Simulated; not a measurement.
# ZrReO4: a trial structure relaxed, part 2 of 3

Aim: relax ZrReO4 from this start, zircon type (I4_1/amd, No. 141), and see where it ends.

DFT PBE, scalar-relativistic, plane waves, PAW. The steps go on from the part before.

### 3 Coarse relaxation

input.yaml, as its differences from that of step 2:

```diff
@@ -8,4 +8,4 @@
     - { symbol: Zr, position: [0.0, 0.0, 0.0] }
-    - { symbol: Re, position: [0.25, 0.75, 0.5], spin: 1.0 }
-    - { symbol: Re, position: [0.5, 0.5, 0.0], spin: 1.0 }
+    - { symbol: Re, position: [0.25, 0.75, 0.5] }
+    - { symbol: Re, position: [0.5, 0.5, 0.0] }
     - { symbol: O, position: [0.1368, 0.3211, 0.8157] }
@@ -31,4 +31,6 @@
   eigenvalues: true
-  populations: true
-magnetization:
-  spin_polarized: true
+relax:
+  adjacent_minimum: "off"
+  f_tol: 0.04
+  max_steps: 70
+  cell: { stress_tol: 0.4 }
```

Run with:

```
dft run input.yaml --threads 1 --pin off --max-ram 2560MiB --backend cpu --events-out ev --progress --plain --runs-dir out
```

Output:

```text
Warning: RAYON_NUM_THREADS=1 ignored (pool sized by the plan → 1); use --threads N
Engine: dft, aarch64-unknown-linux-gnu
Pseudopotentials: kind: paw
Pseudopotential: Zr, paw, valence charge 12, recommended cutoff 420 eV (normal), Zr.paw
Pseudopotential: Re, paw, valence charge 15, recommended cutoff 420 eV (normal), Re.paw
Pseudopotential: O, paw, valence charge 6, recommended cutoff 420 eV (normal), O.paw
Functional definition: PBE
  parameter kappa = 0.804
  parameter beta = 0.06672455060314922
  exchange = pbe_x(kappa = kappa, mu = beta*pi^2/3)
  correlation = pbe_c(beta = beta)
Crystal: 12 atoms, lattice volume = 138.295 Å³
Basis set: ecut = 420 eV, 2731 PW (Γ), exchange–correlation on 80×80×80 points (8 copies of the dense FFT grid, shifted against one another)
Bands: 63, of which v1, the nominal top of the filled ones, is band 51 counted from 1 (50 counted from 0)
Symmetry: 16 space group operations
Space group: I41/amd (ITA 141), of the structure as read, at distance tolerance 5.2e-5 Å
k-points: 13 of 64
Non-local potential: Zr, projectors of the file, l = 0: 3, l = 1: 2, l = 2: 2, l = 3: 2
Non-local potential: Re, projectors of the file, l = 0: 3, l = 1: 2, l = 2: 2, l = 3: 1
Non-local potential: O, projectors of the file, l = 0: 2, l = 1: 2, l = 2: 1
PAW form: soft (Blöchl's): semilocal exchange-correlation on the pseudo side does not see the compensation charge
PAW one-centre angular grid: Zr, 590 points (default); XC on 64 Gauss nodes
PAW one-centre angular grid: Re, 590 points (default); XC on 64 Gauss nodes
PAW one-centre angular grid: O, 110 points (default); XC on 64 Gauss nodes
Initial density: superposition of atomic densities (neutral atoms: chi_scale 0, normalization atom), corrected by the library's trained network
Initial wavefunctions: pseudopotential atomic-orbital guess
Functional: x = pbe(κ = 0.804, μ = 0.2195149727645171), c = pbe(β = 0.06672455060314922)
SCF iter   1: F=—  HF=-34637.381960 eV  |F-HF|=—  |Δ(HF+E_count)|=         —  Δρ=1.85e-2  dr2=5.63e-1  ethr=1.77e-3  ⟨swp⟩=6.0  Hψ=3012  notcnv=0
preconditioner: auto → LDOS  [metal: Δε(μ)=0.033 eV  Ē_g=12.346 eV  σ=0.100 eV  W_gap=0.19  n_scr=42 (ndim 8)  ℏωp=26.4 eV  f_vac=0.034  D(μ)=6.06/eV (n_scr^D=54)  β→1.0]
SCF iter   2: F=—  HF=-34637.323315 eV  |F-HF|=—  |Δ(HF+E_count)|=   5.86e-2  Δρ=6.87e-3  dr2=2.81e-2  ethr=5.52e-4  ⟨swp⟩=2.0  Hψ=1581  notcnv=0  defer=57
SCF iter   3: F=—  HF=-34637.314566 eV  |F-HF|=—  |Δ(HF+E_count)|=   8.75e-3  Δρ=1.66e-3  dr2=7.76e-3  ethr=2.76e-5  ⟨swp⟩=2.0  Hψ=1420  notcnv=0  defer=57
SCF iter   4: F=—  HF=-34637.313929 eV  |F-HF|=—  |Δ(HF+E_count)|=   6.36e-4  Δρ=8.11e-4  dr2=8.63e-4  ethr=7.60e-6  ⟨swp⟩=1.9  Hψ=916  notcnv=0  defer=57
SCF iter   5: F=—  HF=-34637.313753 eV  |F-HF|=—  |Δ(HF+E_count)|=   1.76e-4  Δρ=2.78e-4  dr2=1.92e-4  ethr=8.46e-7  ⟨swp⟩=2.2  Hψ=1110  notcnv=0  defer=57
SCF iter   6: F=—  HF=-34637.313728 eV  |F-HF|=—  |Δ(HF+E_count)|=   2.46e-5  Δρ=8.90e-5  dr2=8.04e-6  ethr=1.89e-7  ⟨swp⟩=2.0  Hψ=1104  notcnv=0  defer=57
SCF iter   7: F=—  HF=-34637.313845 eV  |F-HF|=—  |Δ(HF+E_count)|=   1.17e-4  Δρ=1.88e-5  dr2=3.55e-7  ethr=7.88e-9  ⟨swp⟩=2.0  Hψ=1248  notcnv=0  defer=57
SCF iter   8: F=-34637.313845 eV  HF=-34637.313845 eV  |F-HF|=1.68e-9  |Δ(HF+E_count)|=   1.69e-7  Δρ=4.11e-6  dr2=1.99e-8  ethr=9.80e-11  ⟨swp⟩=9.3  Hψ=3277  notcnv=0
SCF 1 converged in 8 iterations: F = -34637.313845 eV  dr2 = 1.99e-8
relax step   1: F+E_penalty+E_count = -34637.31384513 eV  Δ(F+E_penalty+E_count) = +0.000e0 eV  max|allowed force component| = 8.142e0 eV/Å  Δτ_max = 0.0000 Å  P = +68.612 GPa  Ω = 138.295 Å³  (8 SCF iters, dr2 threshold 1.00e-7 eV, accepted)
Crystal: 12 atoms, lattice volume = 150.245 Å³
Basis set: ecut = 420 eV, 2935 PW (Γ), exchange–correlation on 80×80×80 points (8 copies of the dense FFT grid, shifted against one another)
Initial density: handed on by an earlier stage of this run
Initial wavefunctions: those handed on with the density
iter 1 solved again at ethr=1.71e-3 eV; its pass at ethr=3.10e-3 eV (dr2=1.75e0 eV) is discarded
SCF iter   1: F=—  HF=-34645.820381 eV  |F-HF|=—  |Δ(HF+E_count)|=         —  Δρ=2.94e-2  dr2=1.75e0  ethr=1.71e-3  ⟨swp⟩=1.0  Hψ=4021  notcnv=0
preconditioner: auto → LDOS  [metal: Δε(μ)=0.055 eV  Ē_g=11.262 eV  σ=0.100 eV  W_gap=0.29  n_scr=42 (ndim 8)  ℏωp=25.3 eV  f_vac=0.049  D(μ)=7.79/eV (n_scr^D=70)  β→1.0]
SCF iter   2: F=—  HF=-34645.437021 eV  |F-HF|=—  |Δ(HF+E_count)|=   3.83e-1  Δρ=1.32e-2  dr2=1.81e-1  ethr=1.71e-3  ⟨swp⟩=3.7  Hψ=1728  notcnv=0  defer=4
SCF iter   3: F=—  HF=-34645.410476 eV  |F-HF|=—  |Δ(HF+E_count)|=   2.65e-2  Δρ=5.26e-3  dr2=6.11e-2  ethr=1.78e-4  ⟨swp⟩=2.3  Hψ=1604  notcnv=0  defer=30
SCF iter   4: F=—  HF=-34645.401079 eV  |F-HF|=—  |Δ(HF+E_count)|=   9.40e-3  Δρ=2.71e-3  dr2=1.31e-2  ethr=5.99e-5  ⟨swp⟩=1.7  Hψ=843  notcnv=0  defer=31
SCF iter   5: F=—  HF=-34645.398856 eV  |F-HF|=—  |Δ(HF+E_count)|=   2.22e-3  Δρ=6.62e-4  dr2=1.20e-3  ethr=1.28e-5  ⟨swp⟩=2.1  Hψ=1112  notcnv=0  defer=31
SCF iter   6: F=—  HF=-34645.398614 eV  |F-HF|=—  |Δ(HF+E_count)|=   2.43e-4  Δρ=1.74e-4  dr2=5.16e-5  ethr=1.17e-6  ⟨swp⟩=2.0  Hψ=997  notcnv=0  defer=33
SCF iter   7: F=—  HF=-34645.398617 eV  |F-HF|=—  |Δ(HF+E_count)|=   2.93e-6  Δρ=4.35e-5  dr2=3.75e-6  ethr=5.06e-8  ⟨swp⟩=2.0  Hψ=1123  notcnv=0  defer=33
SCF iter   8: F=-34645.398617 eV  HF=-34645.398617 eV  |F-HF|=8.18e-8  |Δ(HF+E_count)|=   3.94e-7  Δρ=8.84e-6  dr2=1.04e-7  ethr=1.18e-9  ⟨swp⟩=8.9  Hψ=3374  notcnv=0
SCF 2 converged in 8 iterations: F = -34645.398617 eV  dr2 = 1.04e-7
relax step   2: F+E_penalty+E_count = -34645.39861720 eV  Δ(F+E_penalty+E_count) = -8.085e0 eV  max|allowed force component| = 2.875e0 eV/Å  Δτ_max = 0.0804 Å  P = +17.177 GPa  Ω = 150.245 Å³  energy of the carried Pulay correction = -4.909e-2 eV  (8 SCF iters, dr2 threshold 1.20e-6 eV, accepted)
Crystal: 12 atoms, lattice volume = 152.666 Å³
Basis set: ecut = 420 eV, 2995 PW (Γ), exchange–correlation on 80×80×80 points (8 copies of the dense FFT grid, shifted against one another)
iter 1 solved again at ethr=3.23e-4 eV; its pass at ethr=3.10e-3 eV (dr2=3.29e-1 eV) is discarded
SCF iter   1: F=—  HF=-34647.429735 eV  |F-HF|=—  |Δ(HF+E_count)|=         —  Δρ=1.61e-2  dr2=3.33e-1  ethr=3.23e-4  ⟨swp⟩=1.2  Hψ=4101  notcnv=0
preconditioner: auto → LDOS  [metal: Δε(μ)=0.043 eV  Ē_g=10.754 eV  σ=0.100 eV  W_gap=0.24  n_scr=42 (ndim 8)  ℏωp=25.1 eV  f_vac=0.027  D(μ)=11.13/eV (n_scr^D=134)  β→1.0]
SCF iter   2: F=—  HF=-34647.363358 eV  |F-HF|=—  |Δ(HF+E_count)|=   6.64e-2  Δρ=6.70e-3  dr2=5.03e-2  ethr=3.23e-4  ⟨swp⟩=2.2  Hψ=1589  notcnv=0
SCF iter   3: F=—  HF=-34647.360468 eV  |F-HF|=—  |Δ(HF+E_count)|=   2.89e-3  Δρ=3.55e-3  dr2=1.28e-2  ethr=4.93e-5  ⟨swp⟩=2.0  Hψ=1581  notcnv=0
SCF iter   4: F=—  HF=-34647.357414 eV  |F-HF|=—  |Δ(HF+E_count)|=   3.05e-3  Δρ=1.12e-3  dr2=1.83e-3  ethr=1.25e-5  ⟨swp⟩=2.5  Hψ=1209  notcnv=0
SCF iter   5: F=—  HF=-34647.356940 eV  |F-HF|=—  |Δ(HF+E_count)|=   4.74e-4  Δρ=2.86e-4  dr2=2.03e-4  ethr=1.80e-6  ⟨swp⟩=2.7  Hψ=1382  notcnv=0
SCF iter   6: F=—  HF=-34647.356750 eV  |F-HF|=—  |Δ(HF+E_count)|=   1.90e-4  Δρ=1.20e-4  dr2=3.70e-5  ethr=1.99e-7  ⟨swp⟩=2.8  Hψ=1214  notcnv=0
SCF iter   7: F=—  HF=-34647.356745 eV  |F-HF|=—  |Δ(HF+E_count)|=   5.46e-6  Δρ=3.86e-5  dr2=4.35e-6  ethr=3.62e-8  ⟨swp⟩=2.4  Hψ=1143  notcnv=0
SCF iter   8: F=-34647.356744 eV  HF=-34647.356744 eV  |F-HF|=1.32e-7  |Δ(HF+E_count)|=   5.97e-7  Δρ=1.04e-5  dr2=2.26e-7  ethr=1.18e-9  ⟨swp⟩=5.8  Hψ=3115  notcnv=0
SCF 3 converged in 8 iterations: F = -34647.356744 eV  dr2 = 2.26e-7
relax step   3: F+E_penalty+E_count = -34647.35674415 eV  Δ(F+E_penalty+E_count) = -1.958e0 eV  max|allowed force component| = 1.024e0 eV/Å  Δτ_max = 0.0784 Å  P = +2.356 GPa  Ω = 152.666 Å³  energy of the carried Pulay correction = -5.855e-2 eV  (8 SCF iters, dr2 threshold 1.20e-6 eV, accepted)
[... from here on, the SCF cycles and remarks between the steps are left out ...]
relax step   4: F+E_penalty+E_count = -34647.66666164 eV  Δ(F+E_penalty+E_count) = -3.099e-1 eV  max|allowed force component| = 2.165e-1 eV/Å  Δτ_max = 0.0837 Å  P = -1.097 GPa  Ω = 150.865 Å³  energy of the carried Pulay correction = -5.153e-2 eV  (7 SCF iters, dr2 threshold 1.20e-6 eV, accepted)
relax step   5: F+E_penalty+E_count = -34647.70942269 eV  Δ(F+E_penalty+E_count) = -4.276e-2 eV  max|allowed force component| = 6.227e-2 eV/Å  Δτ_max = 0.0137 Å  P = +0.104 GPa  Ω = 151.072 Å³  energy of the carried Pulay correction = -5.234e-2 eV  (6 SCF iters, dr2 threshold 1.20e-6 eV, accepted)
relax step   6: F+E_penalty+E_count = -34647.70605751 eV  Δ(F+E_penalty+E_count) = +3.365e-3 eV  max|allowed force component| = 7.990e-2 eV/Å  Δτ_max = 0.0098 Å  P = -0.837 GPa  Ω = 152.158 Å³  energy of the carried Pulay correction = -5.657e-2 eV  (6 SCF iters, dr2 threshold 1.20e-6 eV, accepted)
relax step   7: F+E_penalty+E_count = -34647.71267832 eV  Δ(F+E_penalty+E_count) = -6.621e-3 eV  max|allowed force component| = 3.759e-3 eV/Å  Δτ_max = 0.0043 Å  P = +0.003 GPa  Ω = 151.355 Å³  energy of the carried Pulay correction = -5.345e-2 eV  (6 SCF iters, dr2 threshold 1.20e-6 eV, accepted)
relax step   8: F+E_penalty+E_count = -34647.86762427 eV  Δ(F+E_penalty+E_count) = -1.549e-1 eV  max|allowed force component| = 3.629e-3 eV/Å  Δτ_max = 0.0000 Å  P = +1.419 GPa  Ω = 151.355 Å³  stress off target by 3.03e0 GPa  SCF on the basis re-selected at this cell (its energy is not comparable with the rows above)  (7 SCF iters)
relax step   9: F+E_penalty+E_count = -34647.87408515 eV  Δ(F+E_penalty+E_count) = -6.461e-3 eV  max|allowed force component| = 1.654e-2 eV/Å  Δτ_max = 0.0035 Å  P = +0.200 GPa  Ω = 151.993 Å³  energy of the carried Pulay correction = -2.489e-3 eV  (6 SCF iters, dr2 threshold 1.20e-6 eV, accepted)
relax step  10: F+E_penalty+E_count = -34647.87647868 eV  Δ(F+E_penalty+E_count) = -2.394e-3 eV  max|allowed force component| = 1.660e-2 eV/Å  Δτ_max = 0.0000 Å  P = +0.208 GPa  Ω = 151.993 Å³  stress off target by 4.12e-1 GPa  SCF on the basis re-selected at this cell (its energy is not comparable with the rows above)  (5 SCF iters)
relax step  11: F+E_penalty+E_count = -34647.87609643 eV  Δ(F+E_penalty+E_count) = +3.823e-4 eV  max|allowed force component| = 7.452e-3 eV/Å  Δτ_max = 0.0021 Å  P = -0.062 GPa  Ω = 152.132 Å³  energy of the carried Pulay correction = -5.368e-4 eV  (5 SCF iters, dr2 threshold 4.25e-7 eV, accepted)
iter 1 solved again at ethr=6.71e-8 eV; its pass at ethr=3.10e-3 eV (dr2=6.84e-5 eV) is discarded
SCF iter   1: F=—  HF=-34647.876516 eV  |F-HF|=—  |Δ(HF+E_count)|=         —  Δρ=1.84e-5  dr2=4.67e-7  ethr=6.71e-8  ⟨swp⟩=3.6  Hψ=5019  notcnv=0
preconditioner: auto → LDOS  [metal: Δε(μ)=0.086 eV  Ē_g=10.475 eV  σ=0.100 eV  W_gap=0.46  n_scr=42 (ndim 8)  ℏωp=25.2 eV  f_vac=0.019  D(μ)=8.80/eV (n_scr^D=78)  β→1.0]
SCF iter   2: F=—  HF=-34647.876438 eV  |F-HF|=—  |Δ(HF+E_count)|=   7.73e-5  Δρ=1.05e-5  dr2=9.46e-8  ethr=4.58e-10  ⟨swp⟩=2.0  Hψ=1450  notcnv=0
SCF iter   3: F=—  HF=-34647.876438 eV  |F-HF|=—  |Δ(HF+E_count)|=   1.98e-8  Δρ=4.67e-6  dr2=5.14e-8  ethr=9.28e-11  ⟨swp⟩=2.0  Hψ=1472  notcnv=0
SCF iter   4: F=—  HF=-34647.876438 eV  |F-HF|=—  |Δ(HF+E_count)|=   5.79e-9  Δρ=2.98e-6  dr2=1.77e-8  ethr=5.04e-11  ⟨swp⟩=1.2  Hψ=822  notcnv=0
SCF iter   5: F=-34647.876438 eV  HF=-34647.876438 eV  |F-HF|=2.53e-9  |Δ(HF+E_count)|=   1.86e-9  Δρ=1.19e-6  dr2=2.93e-9  ethr=7.53e-12  ⟨swp⟩=4.8  Hψ=2487  notcnv=0
SCF 12 converged in 5 iterations: F = -34647.876438 eV  dr2 = 2.93e-9
relax step  12: F+E_penalty+E_count = -34647.87643832 eV  Δ(F+E_penalty+E_count) = -3.419e-4 eV  max|allowed force component| = 7.379e-3 eV/Å  Δτ_max = 0.0000 Å  P = -0.060 GPa  Ω = 152.132 Å³  stress off target by 1.55e-1 GPa  SCF on the basis re-selected at this cell (its energy is not comparable with the rows above)  (5 SCF iters)
basis re-selected at this cell: Δ(F+E_penalty+E_count) = -3.419e-4 eV, ΔP = +0.003 GPa vs the last step (what re-selecting the basis moved, of the pressure what is left beyond the Pulay correction that the steps carried, after the strain that the cell walked since its last selection, with what the two solves' SCF thresholds leave and, on support functions, any second-order correction that the steps lacked; it is no measure of the basis error at this ecutwfc). This SCF's stress stands 1.55e-1 GPa from its target on what of the cell is left free (relax.cell.stress_tol is 4.00e-1 GPa) and its largest allowed force component is 7.38e-3 eV/Å (relax.f_tol is 4.00e-2 eV/Å): within both
SCF converged after 5 iterations
Free energy (F): -34647.876438 eV
Harris-Foulkes:  -34647.876438 eV  (|F-HF|=2.53e-9)
Internal energy: -34647.832459 eV  (E = F + TS)
E sigma→0 (E₀):  -34647.854449 eV
Entropy (-TS):   -0.043979 eV (-3.665 meV/atom)
Fermi energy:    11.994891 eV
--- Per-component energies (eV) ---
  E_band       = -754.681408
  E_kinetic    = 3138.939720
  E_local      = -6807.888217  (includes V_loc(G=0)·N_el)
  E_nonlocal   = 636.425404
  E_hartree    = 2370.584877
  E_xc         = -1715.167562
  E_vxc        = -1734.445472  (∫ρ·V_xc dr)
  E_paw        = -24487.654223  (= ΣΔE_a)
  E_vpaw       = -728.902839  (= ΣTr[D̂ρ^β])
  E_aug_tail   = 0.019450  (compensation charges beyond the density's cutoff)
  E_ewald      = -7783.091909
  E_smearing   = -0.043979  (= −TS)
  E_closure    = -0.000000  (closes the sum)
  Σ components = -34647.876438   (vs F -34647.876438, Δ=0.00e0)
--- Forces (eV/Å), atoms counted from 1 ---
  atom   1  Zr     0.00000000     0.00000000     0.00000000
  atom   2  Zr     0.00000000     0.00000000     0.00000000
  atom   3  Re     0.00000000    -0.00000000     0.00000000
  atom   4  Re     0.00000000     0.00000000     0.00000000
  atom   5  O      0.00000000    -0.00212673    -0.00737898
  atom   6  O      0.00212673     0.00000000    -0.00737898
  atom   7  O     -0.00000000     0.00212673    -0.00737898
  atom   8  O     -0.00212673    -0.00000000    -0.00737898
  atom   9  O      0.00000000     0.00212673     0.00737898
  atom  10  O      0.00212673    -0.00000000     0.00737898
  atom  11  O     -0.00000000    -0.00212673     0.00737898
  atom  12  O     -0.00212673    -0.00000000     0.00737898
  max |Σ_I F_I| component: 1.73e-18 eV/Å
--- Stress (GPa, compression-positive) ---
       -0.011954       0.000000       0.000000
        0.000000      -0.011954       0.000000
       -0.000000       0.000000      -0.155317
  P = ⅓ Tr σ = -0.0597 GPa (-0.597 kbar)
--- Band table (eV; the first three rows and the last of 13) ---
  k-point 0: bands = ["-69.6622", "-69.6616", "-38.2761", "-38.2565", "-31.8690", "-31.8648", "-31.5054", "-31.5054", "-31.4937", "-31.4937", "-16.5162", "-16.5162", "-16.3806", "-16.3739", "-16.2867", "-16.2867", "-8.7946", "-7.9267", "-7.5245", "-7.1471", "-7.1286", "-7.1286", "-7.1103", "-7.1103", "3.2333", "3.8407", "4.6613", "4.6613", "4.9224", "4.9239", "5.2859", "5.7336", "5.7336", "5.7466", "5.8093", "5.8414", "5.8414", "6.3007", "7.2634", "7.3929", "7.3929", "7.5175", "8.1951", "8.1951", "8.3966", "8.6004", "8.6211", "8.6211", "10.6443", "11.2587", "11.4993", "11.9201", "12.2014", "13.5683", "14.1051", "14.1051", "14.2119", "14.4016", "14.4016", "15.3775", "15.5211", "15.5850", "15.5850"]
  k-point 1: bands = ["-69.6621", "-69.6617", "-38.2732", "-38.2594", "-31.8684", "-31.8655", "-31.5036", "-31.5036", "-31.4954", "-31.4954", "-16.5219", "-16.4857", "-16.4333", "-16.3346", "-16.3240", "-16.2654", "-8.5895", "-7.8955", "-7.5169", "-7.3192", "-7.2975", "-7.2246", "-7.0668", "-7.0327", "3.5404", "4.1267", "4.5496", "4.5712", "4.7180", "5.0592", "5.3327", "5.3716", "5.6828", "5.7158", "5.8134", "6.2192", "6.2805", "6.7115", "7.2728", "7.3991", "7.4421", "7.4459", "7.8524", "7.9079", "8.0761", "8.2002", "8.3863", "8.4401", "10.9150", "11.4586", "11.6821", "12.1086", "12.1419", "13.1324", "13.7580", "13.8626", "14.3610", "14.3632", "14.4420", "15.1293", "15.4395", "15.4521", "15.8342"]
  k-point 2: bands = ["-69.6619", "-69.6619", "-38.2663", "-38.2663", "-31.8670", "-31.8670", "-31.4995", "-31.4995", "-31.4994", "-31.4994", "-16.4986", "-16.4986", "-16.4082", "-16.4082", "-16.2779", "-16.2779", "-8.1166", "-8.1166", "-7.4454", "-7.4454", "-7.4314", "-7.4314", "-7.0133", "-7.0133", "4.1286", "4.1286", "4.5214", "4.5214", "4.7993", "4.7993", "5.3558", "5.3558", "5.5138", "5.5138", "6.5426", "6.5426", "6.8581", "6.8581", "7.2365", "7.2365", "7.2669", "7.2669", "7.5107", "7.5107", "7.8719", "7.8719", "8.1709", "8.1709", "11.4759", "11.4759", "12.0800", "12.0800", "12.2905", "12.2905", "13.5330", "13.5330", "14.4957", "14.4957", "15.0844", "15.0844", "15.1287", "15.1287", "15.4407"]
  k-point 12: bands = ["-69.6619", "-69.6619", "-38.2663", "-38.2663", "-31.8668", "-31.8668", "-31.5070", "-31.5070", "-31.4921", "-31.4921", "-16.5298", "-16.5298", "-16.3787", "-16.3787", "-16.2737", "-16.2737", "-8.3569", "-8.3569", "-7.3558", "-7.3558", "-7.1762", "-7.1762", "-7.0566", "-7.0566", "3.5284", "3.5284", "4.4708", "4.4708", "5.1655", "5.1655", "5.6500", "5.6500", "5.7003", "5.7003", "5.9356", "5.9356", "6.8061", "6.8061", "6.9273", "6.9273", "7.1427", "7.1427", "7.9465", "7.9465", "8.0959", "8.0959", "8.3857", "8.3857", "11.2295", "11.2295", "12.3535", "12.3535", "12.5117", "12.5117", "13.9436", "13.9436", "14.4802", "14.4802", "14.6447", "14.6447", "15.5121", "15.5121", "15.7484"]
--- Relaxed structure (9 steps of the walk, 9 accepted, 3 SCFs on fresh bases) ---
  F+E_penalty+E_count = -34647.87643832 eV   max|allowed force component| = 7.379e-3 eV/Å   (the final SCF, on the basis selected at the relaxed cell)
  cell:  # Å, volume = 152.1319 Å³
    - [-3.344998766869076, 3.344998766869076, 3.3991345665973505]
    - [3.344998766869076, -3.344998766869076, 3.3991345665973505]
    - [3.344998766869076, 3.344998766869076, -3.3991345665973505]
  atoms:
    - { symbol: Zr, position: [0.75, 0.25000000000000006, 0.5] }
    - { symbol: Zr, position: [1.4538839679465649e-19, -1.6586379733452611e-19, 1.395268456441168e-19] }
    - { symbol: Re, position: [0.25000000000000006, 0.75, 0.5] }
    - { symbol: Re, position: [0.5, 0.5, 1.3952684564411724e-19] }
    - { symbol: O, position: [0.10731748093977847, 0.28762272951549084, 0.8196947514242876] }
    - { symbol: O, position: [0.03762272951549082, 0.7179279780912033, 0.6803052485757125] }
    - { symbol: O, position: [0.46792797809120323, 0.28762272951549084, 0.18030524857571242] }
    - { symbol: O, position: [0.037622729515490796, 0.3573174809397784, 0.3196947514242876] }
    - { symbol: O, position: [0.6426825190602218, 0.9623772704845094, 0.6803052485757124] }
    - { symbol: O, position: [0.7123772704845095, 0.8926825190602219, 0.18030524857571242] }
    - { symbol: O, position: [0.2820720219087969, 0.9623772704845093, 0.3196947514242876] }
    - { symbol: O, position: [0.7123772704845092, 0.5320720219087969, 0.8196947514242876] }
```

It took 3 min on 1 thread of Arm Neoverse N1, shared host; peak memory 0.47 GiB.

The steps of the relaxation:

```csv
step,E - E(step 1) (eV/cell),largest force component (eV/Å),pressure (GPa),volume (Å³)
1,0.0000,8.1425,68.61,138.29
2,-8.0848,2.8748,17.18,150.25
3,-10.0429,1.0245,2.36,152.67
4,-10.3528,0.2165,-1.10,150.87
5,-10.3956,0.0623,0.10,151.07
6,-10.3922,0.0799,-0.84,152.16
7,-10.3988,0.0038,0.00,151.35
8,-10.5538,0.0036,1.42,151.35
9,-10.5602,0.0165,0.20,151.99
10,-10.5626,0.0166,0.21,151.99
11,-10.5623,0.0075,-0.06,152.13
12,-10.5626,0.0074,-0.06,152.13
```

Step 1 is the start. Steps 8, 10, 12 each repeat the geometry before them on a plane-wave basis chosen anew, so the energy can jump there without any move. The walk judges its steps with a correction for the finite basis (Pulay term) that this column leaves out, so accepted steps can climb here and lower ones be refused.

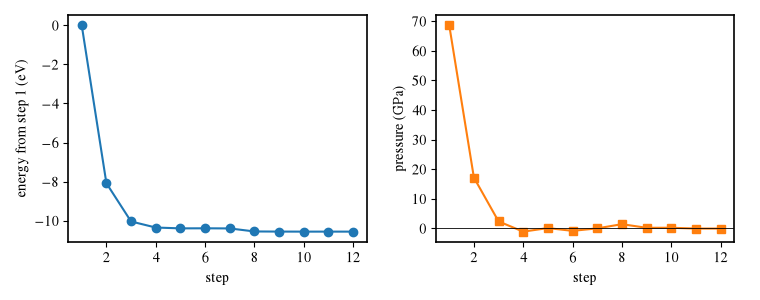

Energy and pressure along the relaxation.

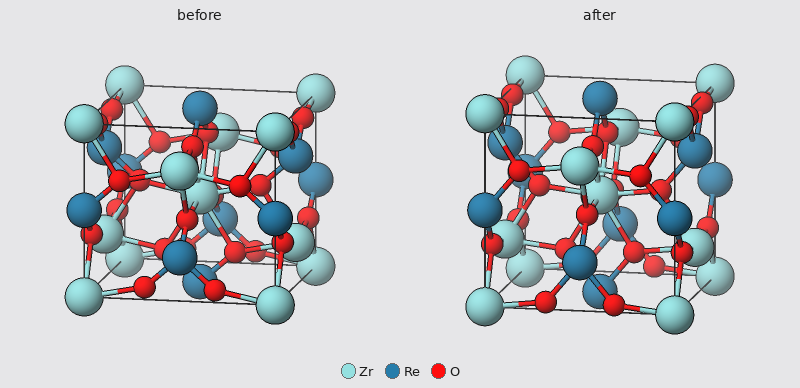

Before and after, at one scale.

Lengths and angles in the start's conventional setting:

|  | before | after | change |
| --- | --- | --- | --- |
| a (Å) | 6.734 | 6.690 | -0.7 % |
| b (Å) | 6.734 | 6.690 | -0.7 % |
| c (Å) | 6.099 | 6.798 | +11.5 % |
| volume (Å³/atom) | 11.52 | 12.68 | +10.0 % |
| shortest distance (Å) | 1.653 | 1.881 | +13.8 % |
| space group (0.01 Å) | I4_1/amd | I4_1/amd | same |

The run keeps the 16 symmetry operations of the start, so it could not have lowered the symmetry.

[end of part 2 of 3]
